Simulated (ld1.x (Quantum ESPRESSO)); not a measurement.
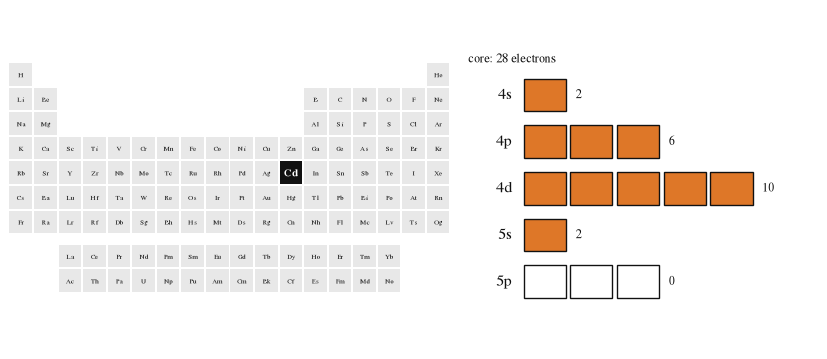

Left, the place of cadmium in the periodic table; right, the valence shells of the reference configuration: a box for each of the 2l + 1 orbitals, shaded by the share of the shell that is filled, with the electron count at the right.

# Cd: pseudopotential generation (part 1 of 2)

- system: cadmium (Cd, Z = 48), core [Ar] 3d10, reference valence 4s2 4p6 4d10 5s2 5p0, valence charge 20.
- method: TM potential, LDA (PZ), scalar-relativistic, made with ld1.x (Quantum ESPRESSO) 7.5

**Input file**
```
 &input
   title='Cd', zed=48., rel=1, dft='PZ', iswitch=3,
   config='[Kr] 4d10 4f-2 5s2 5p0',
   nld=4, rlderiv=2.05, eminld=-10.0, emaxld=5.0, deld=0.04
 /
 &inputp
   pseudotype=2, tm=.true., lloc=2,
   nlcc=.false.,
   file_pseudopw='Cd.UPF', file_wfcaegen='ae.wfc', file_wfcncgen='nc.wfc', file_beta='beta', file_chi='chi'
 /
4
4S  1  0   2.00   0.00  1.55  1.55  0.0
4P  2  1   6.00   0.00  0.95  0.95  0.0
4F  4  3  -2.00   0.30  1.86  1.86  0.0
4D  3  2  10.00   0.00  1.15  1.15  0.0
 &test
   configts(1)='4s2 4p6 4d10 5s2 5p0'
 /
```

**Input of the test run**
```
 &input
   title='Cd', zed=48., rel=1, dft='PZ', iswitch=2,
   config='[Kr] 4d10 4f-2 5s2 5p0'
 /
 &test
   file_pseudo='Cd.UPF', nconf=10,
   configts(1)='4s2 4p6 4d10 5s2 5p0',
   configts(2)='4s2 4p6 4d10 5s1 5p0',
   configts(3)='4s2 4p6 4d10 5s0 5p0',
   configts(4)='4s2 4p6 4d9 5s0 5p0',
   configts(5)='4s2 4p6 4d10 5s1.5 5p0',
   configts(6)='4s1 4p6 4d10 5s2 5p0',
   configts(7)='4s2 4p5 4d10 5s2 5p0',
   configts(8)='4s2 4p6 4d9 5s2 5p1',
   configts(9)='4s2 4p6 4d10 5s1 5p0', lsdts(9)=1,
   configts(10)='4s2 4p6 4d9 5s0 5p0', lsdts(10)=1
 /
```

Hardware: 1 CPU thread, shared host.

Run as:
```bash
ld1.x < Cd.in > Cd.out
```

**Log**
```
     Program LD1 v.7.5
     --------------------------- All-electron run ----------------------------

     Cd
     scalar relativistic calculation

     atomic number is 48.00
     dft =PZ   lsd =0 sic =0 latt =0  beta=0.20 tr2=1.0E-14
     Exchange-correlation= PZ
                           (   1   1   0   0   0   0   0)
     mesh =1239 r(mesh) =  99.86297 a.u. xmin = -7.00 dx = 0.01250
     1 Ry =  13.60569312 eV, c = 137.03599908

     n l     nl                  e(Ry)          e(Ha)          e(eV)
     1 0     1S 1( 2.00)     -1947.2329      -973.6165    -26493.4535
     2 0     2S 1( 2.00)      -289.1580      -144.5790     -3934.1949
     2 1     2P 1( 6.00)      -259.6260      -129.8130     -3532.3916
     3 0     3S 1( 2.00)       -53.8567       -26.9283      -732.7574
     3 1     3P 1( 6.00)       -44.1687       -22.0843      -600.9454
     4 0     4S 1( 2.00)        -7.7793        -3.8896      -105.8426
     4 1     4P 1( 6.00)        -4.9234        -2.4617       -66.9860
     3 2     3D 1(10.00)       -28.9592       -14.4796      -394.0100
     4 2     4D 1(10.00)        -0.8743        -0.4372       -11.8957
     5 0     5S 1( 2.00)        -0.4381        -0.2191        -5.9613
     5 1     5P 1( 0.00)        -0.0978        -0.0489        -1.3302

     final scf error:  7.2E-15 reached in  24 iterations

     Etot =  -11179.219158 Ry,   -5589.609579 Ha, -152101.025213 eV

     Ekin =   11629.873110 Ry,    5814.936555 Ha,  158232.484588 eV
     Encl =  -27039.620360 Ry,  -13519.810180 Ha, -367892.776776 eV
     Eh   =    4528.931538 Ry,    2264.465769 Ha,   61619.252685 eV
     Exc  =    -298.403446 Ry,    -149.201723 Ha,   -4059.985710 eV

     normalization and overlap integrals

     s(1S/1S) =  1.000000  <r> =   0.0304  <r2> =    0.0013  r(max) =   0.0198
     s(2S/2S) =  1.000000  <r> =   0.1318  <r2> =    0.0205  r(max) =   0.1112
     s(2P/2P) =  1.000000  <r> =   0.1149  <r2> =    0.0161  r(max) =   0.0888
     s(3S/3S) =  1.000000  <r> =   0.3590  <r2> =    0.1474  r(max) =   0.3259
     s(3P/3P) =  1.000000  <r> =   0.3576  <r2> =    0.1484  r(max) =   0.3178
     s(4S/4S) =  1.000000  <r> =   0.8784  <r2> =    0.8751  r(max) =   0.7916
     s(4P/4P) =  1.000000  <r> =   0.9598  <r2> =    1.0568  r(max) =   0.8427
     s(3D/3D) =  1.000000  <r> =   0.3350  <r2> =    0.1335  r(max) =   0.2668
     s(4D/4D) =  1.000000  <r> =   1.2925  <r2> =    2.0445  r(max) =   0.9790
     s(5S/5S) =  1.000000  <r> =   2.8667  <r2> =    9.5110  r(max) =   2.3194
     s(5P/5P) =  1.000000  <r> =   4.3420  <r2> =   22.6485  r(max) =   3.2505

     ------------------------ End of All-electron run ------------------------

     --------------------- Generating NC pseudopotential ---------------------

      Generating local pot.: lloc=2, matching radius rcloc =   1.1500

      Wfc   4S  rcut= 1.535  Using Troullier-Martins method

      Wfc   4P  rcut= 0.955  Using Troullier-Martins method

      Wfc   4F  rcut= 1.875  Using Troullier-Martins method

     ------------------- End of pseudopotential generation -------------------

     --------------------------- All-electron run ----------------------------

     Cd
     scalar relativistic calculation

     atomic number is 48.00
     dft =PZ   lsd =0 sic =0 latt =0  beta=0.20 tr2=1.0E-14
     Exchange-correlation= PZ
                           (   1   1   0   0   0   0   0)
     mesh =1239 r(mesh) =  99.86297 a.u. xmin = -7.00 dx = 0.01250
     1 Ry =  13.60569312 eV, c = 137.03599908

     n l     nl                  e(Ry)          e(Ha)          e(eV)
     1 0     1S 1( 2.00)     -1947.2329      -973.6165    -26493.4535
     2 0     2S 1( 2.00)      -289.1580      -144.5790     -3934.1949
     2 1     2P 1( 6.00)      -259.6260      -129.8130     -3532.3916
     3 0     3S 1( 2.00)       -53.8567       -26.9283      -732.7574
     3 1     3P 1( 6.00)       -44.1687       -22.0843      -600.9454
     4 0     4S 1( 2.00)        -7.7793        -3.8896      -105.8426
     4 1     4P 1( 6.00)        -4.9234        -2.4617       -66.9860
     3 2     3D 1(10.00)       -28.9592       -14.4796      -394.0100
     4 2     4D 1(10.00)        -0.8743        -0.4372       -11.8957
     5 0     5S 1( 2.00)        -0.4381        -0.2191        -5.9613
     5 1     5P 1( 0.00)        -0.0978        -0.0489        -1.3302

     final scf error:  7.2E-15 reached in  24 iterations

     Etot =  -11179.219158 Ry,   -5589.609579 Ha, -152101.025213 eV

     Ekin =   11629.873110 Ry,    5814.936555 Ha,  158232.484588 eV
     Encl =  -27039.620360 Ry,  -13519.810180 Ha, -367892.776776 eV
     Eh   =    4528.931538 Ry,    2264.465769 Ha,   61619.252685 eV
     Exc  =    -298.403446 Ry,    -149.201723 Ha,   -4059.985710 eV

     normalization and overlap integrals

     s(1S/1S) =  1.000000  <r> =   0.0304  <r2> =    0.0013  r(max) =   0.0198
     s(2S/2S) =  1.000000  <r> =   0.1318  <r2> =    0.0205  r(max) =   0.1112
     s(2P/2P) =  1.000000  <r> =   0.1149  <r2> =    0.0161  r(max) =   0.0888
     s(3S/3S) =  1.000000  <r> =   0.3590  <r2> =    0.1474  r(max) =   0.3259
     s(3P/3P) =  1.000000  <r> =   0.3576  <r2> =    0.1484  r(max) =   0.3178
     s(4S/4S) =  1.000000  <r> =   0.8784  <r2> =    0.8751  r(max) =   0.7916
     s(4P/4P) =  1.000000  <r> =   0.9598  <r2> =    1.0568  r(max) =   0.8427
     s(3D/3D) =  1.000000  <r> =   0.3350  <r2> =    0.1335  r(max) =   0.2668
     s(4D/4D) =  1.000000  <r> =   1.2925  <r2> =    2.0445  r(max) =   0.9790
     s(5S/5S) =  1.000000  <r> =   2.8667  <r2> =    9.5110  r(max) =   2.3194
     s(5P/5P) =  1.000000  <r> =   4.3420  <r2> =   22.6485  r(max) =   3.2505

     ------------------------ End of All-electron run ------------------------

     Computing logarithmic derivative in   2.05972

       Warning: n=1, l=0 expected 0 nodes, found 1
       Setting wfc to zero for this iteration
       (This warning will only be printed once per wavefunction)

     Computing logarithmic derivative in   2.05972
     Computing the partial wave expansion
     R is outside the sphere for l=    0 j= 0.00
     R is outside the sphere for l=    1 j= 0.00
       no projector for channel:   2
     R is outside the sphere for l=    3 j= 0.00

     ---------------------- Testing the pseudopotential ----------------------

     Cd
     scalar relativistic calculation

     atomic number is 48.00   valence charge is 20.00
     dft =PZ   lsd =0 sic =0 latt =0  beta=0.20 tr2=1.0E-14
     mesh =1239 r(mesh) =  99.86297 xmin = -7.00 dx = 0.01250

     n l     nl             e AE (Ry)        e PS (Ry)    De AE-PS (Ry)
     1 0     4S   1( 2.00)       -7.77929       -7.77928       -0.00001
     2 1     4P   1( 6.00)       -4.92338       -4.92351        0.00013
     3 2     4D   1(10.00)       -0.87432       -0.87431       -0.00001
     2 0     5S   1( 2.00)       -0.43815       -0.54003        0.10188  !
     3 1     5P   1( 0.00)       -0.09777       -0.09828        0.00051

     eps = 4.0E-15  iter = 16

     Etot =  -11179.219158 Ry,   -5589.609579 Ha, -152101.025213 eV
     Etotps =  -339.876120 Ry,    -169.938060 Ha,   -4624.250184 eV

     Ekin =     122.739492 Ry,      61.369746 Ha,    1669.955861 eV
     Encl =    -748.832015 Ry,    -374.416007 Ha,  -10188.378596 eV
     Ehrt =     294.443557 Ry,     147.221779 Ha,    4006.108681 eV
     Ecxc =     -30.186987 Ry,     -15.093494 Ha,    -410.714883 eV
     Epseu=      21.959833 Ry,      10.979917 Ha,     298.778753 eV

     ---------------------- End of pseudopotential test ----------------------
```

**Output of the test run (extracts)**
```
     ---------------------- Testing the pseudopotential ----------------------

     Cd
     scalar relativistic calculation

     atomic number is 48.00   valence charge is 20.00
     dft =PZ   lsd =0 sic =0 latt =0  beta=0.20 tr2=1.0E-14
     mesh =1239 r(mesh) =  99.86297 xmin = -7.00 dx = 0.01250

     n l     nl             e AE (Ry)        e PS (Ry)    De AE-PS (Ry)
     1 0     4S   1( 2.00)       -7.77929       -7.77928       -0.00001
     2 1     4P   1( 6.00)       -4.92338       -4.92351        0.00013
     3 2     4D   1(10.00)       -0.87432       -0.87431       -0.00001
     2 0     5S   1( 2.00)       -0.43815       -0.54003        0.10188  !
     3 1     5P   1( 0.00)       -0.09777       -0.09828        0.00051

     eps = 4.1E-15  iter = 16

     Etot =  -11179.219158 Ry,   -5589.609579 Ha, -152101.025213 eV
     Etotps =  -339.876120 Ry,    -169.938060 Ha,   -4624.250184 eV

     Ekin =     122.739492 Ry,      61.369746 Ha,    1669.955861 eV
     Encl =    -748.832015 Ry,    -374.416007 Ha,  -10188.378596 eV
     Ehrt =     294.443557 Ry,     147.221779 Ha,    4006.108681 eV
     Ecxc =     -30.186987 Ry,     -15.093494 Ha,    -410.714883 eV
     Epseu=      21.959833 Ry,      10.979917 Ha,     298.778753 eV

     ---------------------- End of pseudopotential test ----------------------

     ---------------------- Testing the pseudopotential ----------------------

     Cd
     scalar relativistic calculation

     atomic number is 48.00   valence charge is 20.00
     dft =PZ   lsd =0 sic =0 latt =0  beta=0.20 tr2=1.0E-14
     mesh =1239 r(mesh) =  99.86297 xmin = -7.00 dx = 0.01250

     n l     nl             e AE (Ry)        e PS (Ry)    De AE-PS (Ry)
     1 0     4S   1( 2.00)       -8.43448       -8.50855        0.07408  !
     2 1     4P   1( 6.00)       -5.57948       -5.64716        0.06768  !
     3 2     4D   1(10.00)       -1.52467       -1.58449        0.05981  !
     2 0     5S   1( 1.00)       -0.98913       -1.15489        0.16576  !
     3 1     5P   1( 0.00)       -0.55977       -0.58189        0.02213  !

     eps = 4.6E-15  iter = 16

     Etot =  -11178.511514 Ry,   -5589.255757 Ha, -152091.397234 eV
     Etotps =  -339.035437 Ry,    -169.517719 Ha,   -4612.812114 eV
     dEtot_ae =       0.707643 Ry
     dEtot_ps =       0.840683 Ry,   Delta E=      -0.133039 Ry

     Ekin =     123.083015 Ry,      61.541508 Ha,    1674.629736 eV
     Encl =    -734.018010 Ry,    -367.009005 Ha,   -9986.823788 eV
     Ehrt =     280.474485 Ry,     140.237242 Ha,    3816.049770 eV
     Ecxc =     -29.686188 Ry,     -14.843094 Ha,    -403.901162 eV
     Epseu=      21.111260 Ry,      10.555630 Ha,     287.233330 eV

     ---------------------- End of pseudopotential test ----------------------

     ---------------------- Testing the pseudopotential ----------------------

     Cd
     scalar relativistic calculation

     atomic number is 48.00   valence charge is 20.00
     dft =PZ   lsd =0 sic =0 latt =0  beta=0.20 tr2=1.0E-14
     mesh =1239 r(mesh) =  99.86297 xmin = -7.00 dx = 0.01250

     n l     nl             e AE (Ry)        e PS (Ry)    De AE-PS (Ry)
     1 0     4S   1( 2.00)       -9.17672       -9.34701        0.17029  !
     2 1     4P   1( 6.00)       -6.32228       -6.47491        0.15263  !
     3 2     4D   1(10.00)       -2.25686       -2.38923        0.13237  !
     2 0     5S   1( 0.00)       -1.59176       -1.84021        0.24845  !
     3 1     5P   1( 0.00)       -1.08233       -1.13937        0.05705  !

     eps = 3.6E-15  iter = 13

     Etot =  -11177.223819 Ry,   -5588.611909 Ha, -152073.877243 eV
     Etotps =  -337.542909 Ry,    -168.771455 Ha,   -4592.505238 eV
     dEtot_ae =       1.995339 Ry
     dEtot_ps =       2.333210 Ry,   Delta E=      -0.337872 Ry

     Ekin =     123.346607 Ry,      61.673304 Ha,    1678.216085 eV
     Encl =    -716.807569 Ry,    -358.403785 Ha,   -9752.663814 eV
     Ehrt =     265.277189 Ry,     132.638594 Ha,    3609.280021 eV
     Ecxc =     -29.129225 Ry,     -14.564613 Ha,    -396.323296 eV
     Epseu=      19.770089 Ry,       9.885045 Ha,     268.985766 eV

     ---------------------- End of pseudopotential test ----------------------

     ---------------------- Testing the pseudopotential ----------------------

     Cd
     scalar relativistic calculation

     atomic number is 48.00   valence charge is 20.00
     dft =PZ   lsd =0 sic =0 latt =0  beta=0.20 tr2=1.0E-14
     mesh =1239 r(mesh) =  99.86297 xmin = -7.00 dx = 0.01250

     n l     nl             e AE (Ry)        e PS (Ry)    De AE-PS (Ry)
     1 0     4S   1( 2.00)      -10.39423      -10.58486        0.19062  !
     2 1     4P   1( 6.00)       -7.52246       -7.69294        0.17048  !
     3 2     4D   1( 9.00)       -3.38495       -3.53538        0.15044  !
     2 0     5S   1( 0.00)       -2.39505       -2.73641        0.34135  !
     3 1     5P   1( 0.00)       -1.78799       -1.85967        0.07168  !

     eps = 8.4E-16  iter =  9

     Etot =  -11174.412074 Ry,   -5587.206037 Ha, -152035.621508 eV
     Etotps =  -334.589034 Ry,    -167.294517 Ha,   -4552.315720 eV
     dEtot_ae =       4.807084 Ry
     dEtot_ps =       5.287086 Ry,   Delta E=      -0.480002 Ry

     Ekin =     120.214740 Ry,      60.107370 Ha,    1635.604868 eV
     Encl =    -691.206258 Ry,    -345.603129 Ha,   -9404.340234 eV
     Ehrt =     244.224189 Ry,     122.112094 Ha,    3322.839365 eV
     Ecxc =     -27.884862 Ry,     -13.942431 Ha,    -379.392870 eV
     Epseu=      20.063157 Ry,      10.031578 Ha,     272.973151 eV

     ---------------------- End of pseudopotential test ----------------------

     ---------------------- Testing the pseudopotential ----------------------

     Cd
     scalar relativistic calculation

     atomic number is 48.00   valence charge is 20.00
     dft =PZ   lsd =0 sic =0 latt =0  beta=0.20 tr2=1.0E-14
     mesh =1239 r(mesh) =  99.86297 xmin = -7.00 dx = 0.01250

     n l     nl             e AE (Ry)        e PS (Ry)    De AE-PS (Ry)
     1 0     4S   1( 2.00)       -8.09421       -8.12928        0.03507  !
     2 1     4P   1( 6.00)       -5.23878       -5.27125        0.03248  !
     3 2     4D   1(10.00)       -1.18741       -1.21641        0.02901  !
     2 0     5S   1( 1.50)       -0.70486       -0.83732        0.13247  !
     3 1     5P   1( 0.00)       -0.31718       -0.32738        0.01019  !

     eps = 7.2E-15  iter = 17

     Etot =  -11178.934303 Ry,   -5589.467152 Ha, -152097.149573 eV
     Etotps =  -339.532696 Ry,    -169.766348 Ha,   -4619.577665 eV
     dEtot_ae =       0.284854 Ry
     dEtot_ps =       0.343424 Ry,   Delta E=      -0.058569 Ry

     Ekin =     122.917032 Ry,      61.458516 Ha,    1672.371414 eV
     Encl =    -741.739494 Ry,    -370.869747 Ha,  -10091.879930 eV
     Ehrt =     287.643879 Ry,     143.821940 Ha,    3913.594347 eV
     Ecxc =     -29.945719 Ry,     -14.972860 Ha,    -407.432266 eV
     Epseu=      21.591606 Ry,      10.795803 Ha,     293.768770 eV

     ---------------------- End of pseudopotential test ----------------------

     ---------------------- Testing the pseudopotential ----------------------

     Cd
     scalar relativistic calculation

     atomic number is 48.00   valence charge is 20.00
     dft =PZ   lsd =0 sic =0 latt =0  beta=0.20 tr2=1.0E-14
     mesh =1239 r(mesh) =  99.86297 xmin = -7.00 dx = 0.01250

     n l     nl             e AE (Ry)        e PS (Ry)    De AE-PS (Ry)
     1 0     4S   1( 1.00)       -8.93324       -8.92675       -0.00649  !
     2 1     4P   1( 6.00)       -6.04809       -6.02417       -0.02393  !
     3 2     4D   1(10.00)       -1.89942       -1.87991       -0.01950  !
     2 0     5S   1( 2.00)       -1.10773       -1.28508        0.17735  !
     3 1     5P   1( 0.00)       -0.63565       -0.63567        0.00002

     eps = 9.5E-15  iter = 19

     Etot =  -11170.880823 Ry,   -5585.440412 Ha, -151987.576396 eV
     Etotps =  -331.536111 Ry,    -165.768055 Ha,   -4510.778581 eV
     dEtot_ae =       8.338334 Ry
     dEtot_ps =       8.340009 Ry,   Delta E=      -0.001675 Ry

     Ekin =     128.555480 Ry,      64.277740 Ha,    1749.086412 eV
     Encl =    -723.813726 Ry,    -361.906863 Ha,   -9847.987435 eV
     Ehrt =     274.226008 Ry,     137.113004 Ha,    3731.034914 eV
     Ecxc =     -29.042332 Ry,     -14.521166 Ha,    -395.141051 eV
     Epseu=      18.538459 Ry,       9.269229 Ha,     252.228578 eV

     ---------------------- End of pseudopotential test ----------------------

     ---------------------- Testing the pseudopotential ----------------------

     Cd
     scalar relativistic calculation

     atomic number is 48.00   valence charge is 20.00
     dft =PZ   lsd =0 sic =0 latt =0  beta=0.20 tr2=1.0E-14
     mesh =1239 r(mesh) =  99.86297 xmin = -7.00 dx = 0.01250

     n l     nl             e AE (Ry)        e PS (Ry)    De AE-PS (Ry)
     1 0     4S   1( 2.00)       -8.90245       -8.87869       -0.02375  !
     2 1     4P   1( 5.00)       -6.02205       -6.00069       -0.02136  !
     3 2     4D   1(10.00)       -1.88352       -1.87182       -0.01170  !
     2 0     5S   1( 2.00)       -1.10760       -1.27592        0.16832  !
     3 1     5P   1( 0.00)       -0.63580       -0.63877        0.00298

     eps = 6.6E-15  iter = 18

     Etot =  -11173.763713 Ry,   -5586.881856 Ha, -152026.800106 eV
     Etotps =  -334.426358 Ry,    -167.213179 Ha,   -4550.102395 eV
     dEtot_ae =       5.455445 Ry
     dEtot_ps =       5.449762 Ry,   Delta E=       0.005683 Ry

     Ekin =     124.083290 Ry,      62.041645 Ha,    1688.239162 eV
     Encl =    -725.737813 Ry,    -362.868907 Ha,   -9874.165974 eV
     Ehrt =     274.517557 Ry,     137.258778 Ha,    3735.001632 eV
     Ecxc =     -29.014388 Ry,     -14.507194 Ha,    -394.760859 eV
     Epseu=      21.724997 Ry,      10.862499 Ha,     295.583645 eV

     ---------------------- End of pseudopotential test ----------------------
```

(Continued in part 2.) Outcome of the run: generated; the pseudo-atom misses its reference levels by up to 1.39 eV (5s, which has no pseudo-wave of its own); ld1.x warns of wrong node counts.

The run behind this needed 2 s of wall time on one thread (processor not recorded).
